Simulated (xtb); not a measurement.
**Run report: GeH$_{2}$Cl$_{2}$, energy and gradient calculation**

- system: GeH$_{2}$Cl$_{2}$
- method: GFN-FF (xtb 6.7.1)

The geometry comes from this level: GFN2-xTB.

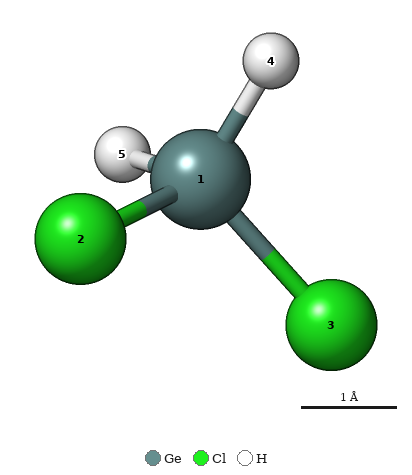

Fig. 1: The structure as given in the input (ball-and-stick view, seen at a tilt; atoms are numbered from 1 in the order of the input). Sticks mark near contacts. Bond lengths as drawn: Cl–Ge 2.10 Å and Ge–H 1.51 Å.

Summary

```tsv
quantity	value
outcome	converged
total energy	−0.229818 hartree
dispersion energy	−0.002323 hartree
largest force	0.723 eV/Å
dipole moment	1.96 D
hardware	1 thread of Intel Xeon @ 2.50GHz (Skylake/Cascade Lake), 128 GiB of memory available, shared host
peak memory	0.07 GiB
```

The input (coord)
```
$coord angs
    -0.1215300     0.0002600    -0.0856000  Ge
    -0.0896000    -0.0199500     2.0108600  Cl
     1.8605000     0.0137600    -0.7726500  Cl
    -0.8292100     1.2498700    -0.5631100  H
    -0.8201600    -1.2439400    -0.5895100  H
$end
```

File .CHRG
```
0
```

File .UHF
```
0
```

Run as:
```bash
xtb --grad --gff --parallel 1 -- coord | tee run.log
```

Output
```
* xtb version 6.7.1
   ID    Z sym.   atoms
    1   32 Ge     1
    2   17 Cl     2, 3
    3    1 H      4, 5

           -------------------------------------------------
          |                Calculation Setup                |
           -------------------------------------------------

          program call               : xtb --grad --gff --parallel 1 -- coord
          coordinate file            : coord
          omp threads                :                     1

          charge from .CHRG file: 0

          ==================== Thresholds ====================
          CN  :   150.00000
          rep :   500.00000
          disp:  2500.00000
          HB1 :   250.00000
          HB2 :   450.00000

          Pauling EN used:
          Z : 1  EN :  2.20
          Z :17  EN :  3.16
          Z :32  EN :  2.01
          electric field strengths (au): 0.000

           -------------------------------------------------
          |           Force Field Initialization            |
           -------------------------------------------------

          distances ...
          ----------------------------------------
          generating topology and atomic info file ...
          pair mat ...
          computing topology distances matrix with Floyd-Warshall algo ...
          making topology EEQ charges ...
          #fragments for EEQ constrain: 1
          ----------------------------------------
          generating topology and atomic info file ...
          pair mat ...
          computing topology distances matrix with Floyd-Warshall algo ...
          making topology EEQ charges ...
          #fragments for EEQ constrain: 1
          rings ...
          # BATM   0
          # H in HB   2

  atom   neighbors  erfCN metchar sp-hybrid imet pi  qest     coordinates
    1  Ge      4    3.47   0.02         3    0    0   0.231   -0.229658    0.000491   -0.161761
    2  Cl      1    0.98   0.00         0    0    0  -0.138   -0.169319   -0.037700    3.799975
    3  Cl      1    0.98   0.00         0    0    0  -0.138    3.515835    0.026003   -1.460097
    4  H       1    0.96   0.01         0    0    0   0.022   -1.566980    2.361912   -1.064124
    5  H       1    0.96   0.01         0    0    0   0.022   -1.549878   -2.350706   -1.114012

          #atoms :   5
          #bonds :   4
          #angl  :   6
          #tors  :   0
          #nmol  :   1
          #optfrag :   1
           -------------------------------------------------
          |                   G F N - F F                   |
          |          A general generic force-field          |
          |                  Version 1.0.3                  |
           -------------------------------------------------
          Number of HB bonds (bound hydrogen)     12
          Number of HB bonds (unbound hydrogen)   0
          Number of XB bonds                      0

 E+G (total)                   0 d,  0 h,  0 min,  0.000 sec
 distance/D3 list               ...        0 min,  0.000 sec (  1.295%)
 non bonded repulsion           ...        0 min,  0.000 sec ( 16.742%)
 dCN                            ...        0 min,  0.000 sec (  3.301%)
 EEQ energy and q               ...        0 min,  0.000 sec ( 14.467%)
 D3                             ...        0 min,  0.000 sec ( 11.466%)
 EEQ gradient                   ...        0 min,  0.000 sec (  7.976%)
 bonds                          ...        0 min,  0.000 sec (  9.335%)
 bend and torsion               ...        0 min,  0.000 sec (  6.545%)
 bonded ATM                     ...        0 min,  0.000 sec (  0.892%)
 HB/XB (incl list setup)        ...        0 min,  0.000 sec ( 16.748%)

         :::::::::::::::::::::::::::::::::::::::::::::::::::::
         ::                     SUMMARY                     ::
         :::::::::::::::::::::::::::::::::::::::::::::::::::::
         :: total energy              -0.229817711025 Eh    ::
         :: gradient norm              0.026616927583 Eh/a0 ::
         ::.................................................::
         :: bond energy               -0.256257420439 Eh    ::
         :: angle energy               0.025979038305 Eh    ::
         :: torsion energy             0.000000000000 Eh    ::
         :: repulsion energy           0.022039480870 Eh    ::
         :: electrostat energy        -0.019255988471 Eh    ::
         :: dispersion energy         -0.002322821290 Eh    ::
         :: HB energy                  0.000000000000 Eh    ::
         :: XB energy                  0.000000000000 Eh    ::
         :: bonded atm energy          0.000000000000 Eh    ::
         :: external energy            0.000000000000 Eh    ::
         :: add. restraining           0.000000000000 Eh    ::
         :: total charge               0.000000000000 e     ::
         :::::::::::::::::::::::::::::::::::::::::::::::::::::

           -------------------------------------------------
          |                Property Printout                |
           -------------------------------------------------

molecular dipole:
                 x           y           z       tot (Debye)
 q only:       -0.632       0.002      -0.442       1.960

           -------------------------------------------------
          | TOTAL ENERGY               -0.229817711025 Eh   |
          | GRADIENT NORM               0.026616927583 Eh/α |
           -------------------------------------------------
########################################################################
[WARNING] Runtime exception occurred
-1- gfnff_setup: Could not read topology file.
########################################################################

------------------------------------------------------------------------
------------------------------------------------------------------------
 total:
 *  cpu-time:     0 d,  0 h,  0 min,  0.004 sec
 * ratio c/w:     0.996 speedup
 SCF:
 *  cpu-time:     0 d,  0 h,  0 min,  0.000 sec
 * ratio c/w:     0.995 speedup
```

Standard error
```
normal termination of xtb
```
